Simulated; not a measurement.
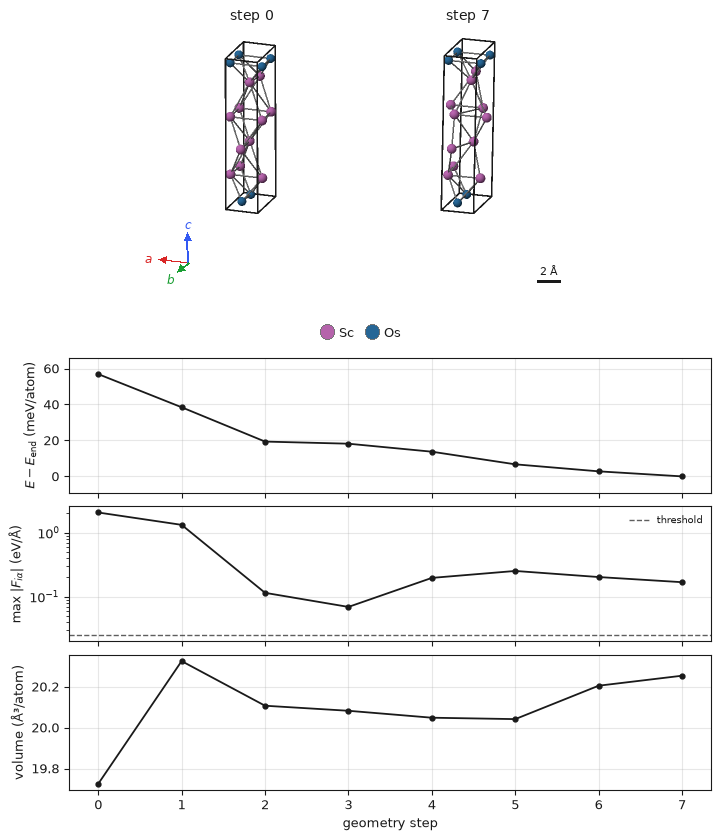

First and last geometry of a relaxation of a crystal of Sc₂Os (a generated structure, set up in P1) (coarse preliminary run), with the history of the run. The picture is a ball-and-stick view of the cell of the calculation, seen from a free direction.

Computed with DFT PBE, scalar-relativistic, plane waves, PAW.

Input file:
```yaml
crystal:
  lattice:
    - [2.9125699844, -0.0140782287, 0.0641196029]
    - [-0.0281564574, 5.9104262033, 0.0228241243]
    - [0.3022849181, 0.05380093, 13.7572476408]
  atoms:
    - { symbol: Sc, position: [0.4797897945, 0.0093584909, 0.7873292734] }
    - { symbol: Sc, position: [0.5270085621, 0.4992229097, 0.7992535161] }
    - { symbol: Sc, position: [-0.0024780445, 0.2445021585, 0.5886882925] }
    - { symbol: Sc, position: [-0.0008017896, 0.7446583578, 0.5864016078] }
    - { symbol: Sc, position: [0.5350133589, -0.0122511663, 0.4076513542] }
    - { symbol: Sc, position: [0.5272934763, 0.4967987101, 0.409518416] }
    - { symbol: Sc, position: [0.9665720263, 0.2560798633, 0.2051596564] }
    - { symbol: Sc, position: [0.9951999658, 0.7403956925, 0.2042418087] }
    - { symbol: Os, position: [0.4982939676, -0.0096907603, 0.0645910142] }
    - { symbol: Os, position: [0.4827369212, 0.5197820033, 0.0588356969] }
    - { symbol: Os, position: [1.0019134721, 0.2560428708, 0.9428503275] }
    - { symbol: Os, position: [0.9894582894, 0.7551008697, 0.9454790363] }
basis:
  ecutwfc: 420
kpoints:
  mp_grid: { grid: [8, 4, 2] }
hamiltonian:
  xc: pbe
scf:
  occupations: { method: gaussian, width: 0.2 }
  lower_state_search: "off"
output:
  forces: true
  stress: true
  eigenvalues: true
relax:
  adjacent_minimum: "off"
  f_tol: 0.025
  max_steps: 60
  cell: { stress_tol: 0.25 }
```

Launched with:
```bash
dft run input.yaml --threads 1 --pin off --max-ram 2560MiB --backend cpu --events-out ev --progress --plain --runs-dir out
```

### What do the curves and the structures tell?

The run was cut off at its time limit before the relaxation converged, so the last structure is only a point on the way. The energy falls by 56.9 meV per atom in 7 geometry steps. The largest force component goes from 2.1 to 0.17 eV/Å. Pressure: 2.75 GPa at the start and −0.06 GPa at the end. Sc6 moves most relative to the cell: 0.68 Å roughly along −a. By element the largest moves are Sc 0.68 Å, Os 0.12 Å. The drawn cell changes as follows: a 2.913 → 2.955 Å (+1.4 %), b 5.911 → 5.833 Å (−1.3 %), c 13.761 → 14.100 Å (+2.5 %), α 89.6° → 90.2°, β 87.5° → 89.8°, γ 90.5° → 90.1°; the volume changes by +2.7 %. Some distances before and after: Sc4–Sc5 3.181 → 4.129 Å, Sc3–Sc6 3.234 → 4.121 Å, Sc3–Sc4 4.172 → 3.427 Å, Sc5–Sc6 4.154 → 3.416 Å. New near contacts form: Sc3–Sc4 (4.13 → 3.41 Å), Sc3–Sc4 (4.17 → 3.43 Å), Sc5–Sc6 (4.12 → 3.42 Å), Sc5–Sc6 (4.15 → 3.42 Å). The space group stays P1 (No. 1). The run took 9.6 min on 1 thread of Arm Neoverse V2 (shared host), peak memory 0.81 GiB.

| step | E − E(0), meV/atom | largest force component, eV/Å | pressure, GPa | volume, Å³/atom |
| --- | --- | --- | --- | --- |
| 0 | 0.00 | 2.0640 | 2.75 | 19.725 |
| 1 | -18.44 | 1.3233 | -0.38 | 20.325 |
| 2 | -37.53 | 0.1149 | 0.08 | 20.107 |
| 3 | -38.71 | 0.0692 | 0.14 | 20.082 |
| 4 | -43.16 | 0.1965 | 0.25 | 20.048 |
| 5 | -50.18 | 0.2522 | 0.43 | 20.042 |
| 6 | -54.08 | 0.2026 | 0.19 | 20.205 |
| 7 | -56.89 | 0.1683 | -0.06 | 20.254 |
